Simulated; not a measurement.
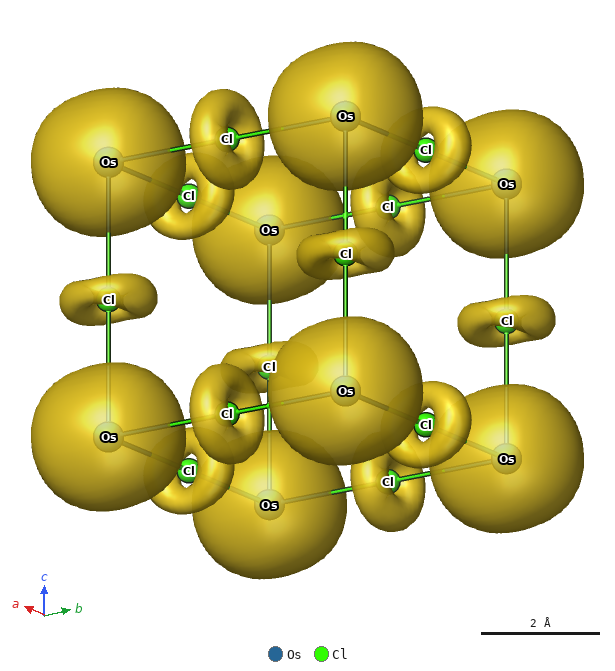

*OsCl₃. Isosurface of the spin density at +0.05 e/Å³ (yellow), seen at an oblique angle. Sticks mark near contacts.*

Space group Pm-3m; started from the ReO3 prototype, which need not be the ambient phase; changed on purpose from its base cell (volume × 1.040); Hubbard U of 2 eV on Os d only; the program warned that the occupations lower the symmetry; spin-polarised.

The calculation used DFT PBE+U, scalar-relativistic, plane waves, PAW.

Core electrons are frozen (PAW), and the valence fields are smoothed inside the atomic spheres.

Where is the spin, and how is it ordered?

The largest spin moments sit on Os: +1.9 μB in one cell of 4 atoms, with smaller moments on other sites: Cl (up to +0.15 μB): parallel main moments, as they must be, since the calculation's own cell holds one magnetic site. The cell of the calculation (4 atoms) carries 2.8 μB of net spin moment.

Cost: the PBE+U single point behind this (4 atoms in its input) took 16 s of wall time on 2 threads of Arm Neoverse V2, with a peak memory of 0.59 GiB. The host was shared, so the time is rough. The program was a development build.
